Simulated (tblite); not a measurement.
## Saddle-point search of C3H3FO2

System: C3H3FO2.
Method: GFN2-xTB saddle search (eigenvector following) and harmonic vibrations, gas phase (tblite 0.8.0).

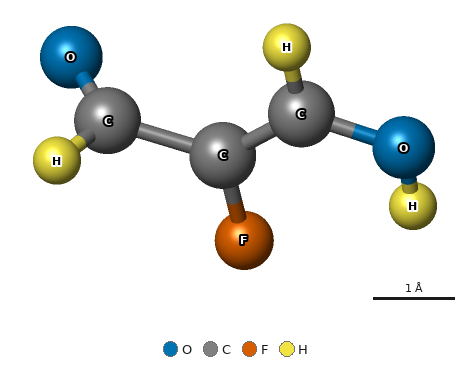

Fig. 1: The starting structure (ball-and-stick view, seen at a tilt). Bond lengths as drawn: C–C 1.33 to 1.50 Å, C–F 1.37 Å, C–H 1.08 to 1.11 Å, C–O 1.19 to 1.34 Å and H–O 0.97 Å.

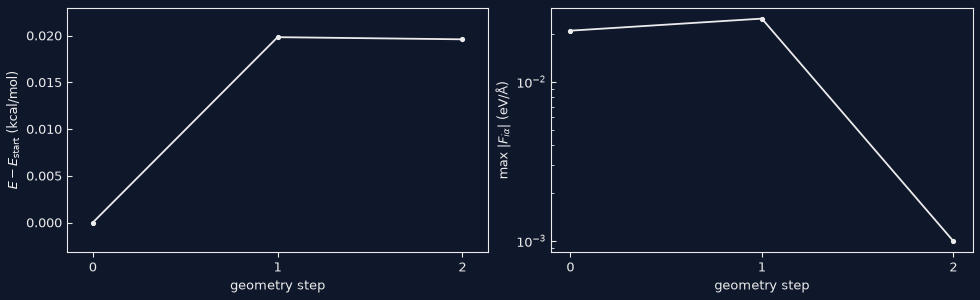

Fig. 2: Progress of the saddle-point search, step by step (steps are counted from 0).

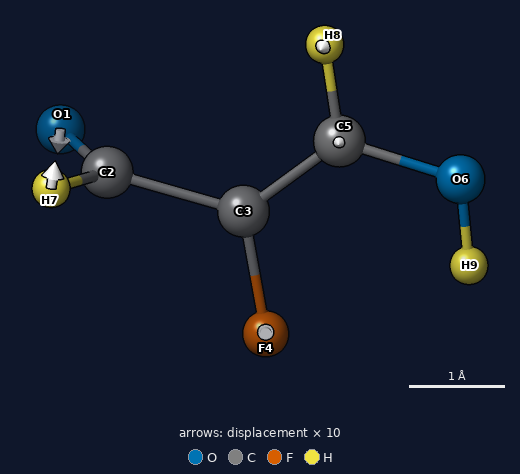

Fig. 3: The starting structure with the displacements as white arrows, magnified 10 times (ball-and-stick view, seen at a tilt). The two geometries are laid on each other by the best rigid fit. The atom that moves furthest after the best rigid fit is H7 (0.032 Å). Largest moves by element: H 0.032 Å, O 0.029 Å, F 0.018 Å, C 0.010 Å. The energy rises by 0.02 kcal/mol in 2 geometry steps. The largest force component goes from 0.021 to 0.001 eV/Å. (Atoms are counted from 1 in the order of the input.)

The input and output of the run follow.

Input
```
{"job": {"xc": "GFN2-xTB", "basis": "xTB", "kind": "saddle"}, "charge": 0, "multiplicity": 1}
O     -2.223894     0.481149    -1.023116
C     -1.596227    -0.135596    -0.216999
C     -0.099669    -0.249649    -0.209093
F      0.374196    -1.285726    -0.968914
C      0.761974     0.518713     0.449125
O      2.098878     0.383518     0.442728
H     -2.089101    -0.700146     0.600056
H      0.418442     1.335667     1.063996
H      2.355402    -0.347929    -0.137784
```

The first line tells a small driver script what to run in tblite; the rest is the geometry in Å.

Run as:
```bash
OMP_NUM_THREADS=1 python <driver script> task.json out
```

Output
```
step      E/eV     max force
  0    -564.49695   0.0286
  1    -564.49609   0.0337
  2    -564.49610   0.0010
lowest wavenumbers (cm-1): -221.7 157.8 188.6 259.1 381.0 505.9
```

Trajectory as extended XYZ (Å, eV, eV/Å), 3 frames, from step=0 to step=2
```
9
Properties=species:S:1:pos:R:3:forces:R:3 step=0 energy=-564.49695
O    -2.2239    0.4811   -1.0231   -0.0010   0.0190   0.0080
C    -1.5962   -0.1356   -0.2170    0.0070  -0.0020   0.0080
C    -0.0997   -0.2496   -0.2091    0.0040   0.0000   0.0050
F     0.3742   -1.2857   -0.9689   -0.0120  -0.0070   0.0060
C     0.7620    0.5187    0.4491    0.0070  -0.0060   0.0080
O     2.0989    0.3835    0.4427    0.0090   0.0110  -0.0050
H    -2.0891   -0.7001    0.6001   -0.0040  -0.0210  -0.0190
H     0.4184    1.3357    1.0640   -0.0040   0.0070  -0.0170
H     2.3554   -0.3479   -0.1378   -0.0050  -0.0010   0.0050
9
Properties=species:S:1:pos:R:3:forces:R:3 step=1 energy=-564.49609
O    -2.2220    0.4588   -1.0412    0.0150  -0.0170   0.0250
C    -1.5958   -0.1345   -0.2158   -0.0130   0.0100  -0.0140
C    -0.0995   -0.2520   -0.2076   -0.0060  -0.0040  -0.0030
F     0.3721   -1.2769   -0.9836   -0.0010   0.0040   0.0040
C     0.7623    0.5120    0.4557    0.0040   0.0000   0.0000
O     2.0999    0.3852    0.4422   -0.0030   0.0000   0.0000
H    -2.0907   -0.6742    0.6171    0.0040   0.0070  -0.0110
H     0.4163    1.3251    1.0743    0.0000  -0.0010   0.0000
H     2.3573   -0.3436   -0.1412    0.0000   0.0000   0.0000
9
Properties=species:S:1:pos:R:3:forces:R:3 step=2 energy=-564.49610
O    -2.2221    0.4582   -1.0410    0.0000  -0.0010   0.0000
C    -1.5957   -0.1345   -0.2158    0.0000   0.0000   0.0000
C    -0.0995   -0.2522   -0.2078    0.0000   0.0000   0.0000
F     0.3723   -1.2766   -0.9839    0.0000   0.0000   0.0000
C     0.7622    0.5118    0.4557    0.0000   0.0000   0.0000
O     2.0997    0.3851    0.4423    0.0000   0.0000   0.0000
H    -2.0903   -0.6732    0.6173    0.0000   0.0000   0.0000
H     0.4160    1.3248    1.0745    0.0000   0.0000   0.0000
H     2.3573   -0.3435   -0.1412    0.0000   0.0000   0.0000
```

Results in brief

- outcome: converged
- total energy: −564.4961 eV
- point group: C1
- hardware: 1 CPU thread, shared host
- wall time: 0.56 s
- peak memory: 0.19 GiB

Hardware used: one thread of Intel Xeon Platinum 8488C. The machine was shared with other jobs.
